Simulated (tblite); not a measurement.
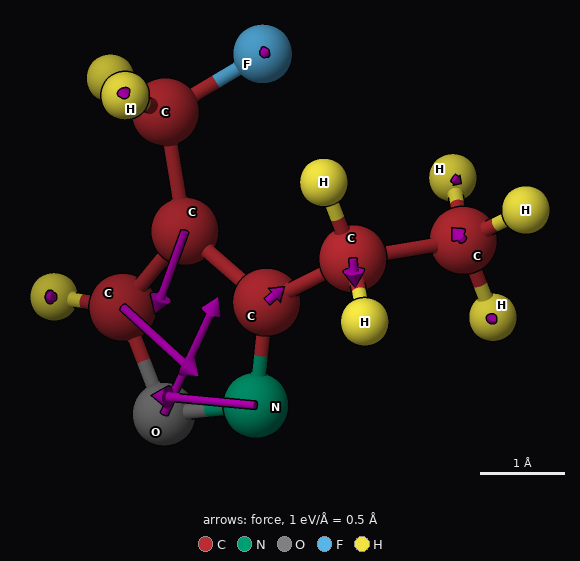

Starting geometry of C$_{6}$H$_{8}$FNO (charge +1, multiplicity 2) with the computed forces as purple arrows. A ball-and-stick model, seen at a tilt.

The calculation used GFN2-xTB geometry optimisation, gas phase (tblite 0.8.0). 

**What follows when this structure is relaxed?**

It isn't relaxed: the largest force vector, on the O atom, is 3.33 eV/Å. The final displacements have little in common with the starting forces (cosine between the two patterns 0.14). An H atom moves most after the best rigid fit: 0.46 Å. By element the largest moves are H 0.46 Å, F 0.41 Å, N 0.17 Å, O 0.14 Å, C 0.09 Å. Near-neighbour distances that change, for instance: N–O 1.439 → 1.332 Å, C–O 1.382 → 1.313 Å, C–C 1.412 → 1.387 Å, C–C 1.493 → 1.475 Å. Bond angles that change, for instance: C–C–C 123.4° → 127.9°, N–C–C 111.5° → 107.3°, C–C–H 111.6° → 108.2°. Among other motions, torsion angles change about C–C by about 25°. After 90 geometry steps the energy has fallen by 9.17 kcal/mol.

Cost: the GFN2-xTB geometry optimisation behind this (17 atoms in its input) took 0.46 s of wall time on one thread of Intel Xeon 6975P-C, with a peak memory of 0.18 GiB. The host was shared with other jobs, which can slow a run.
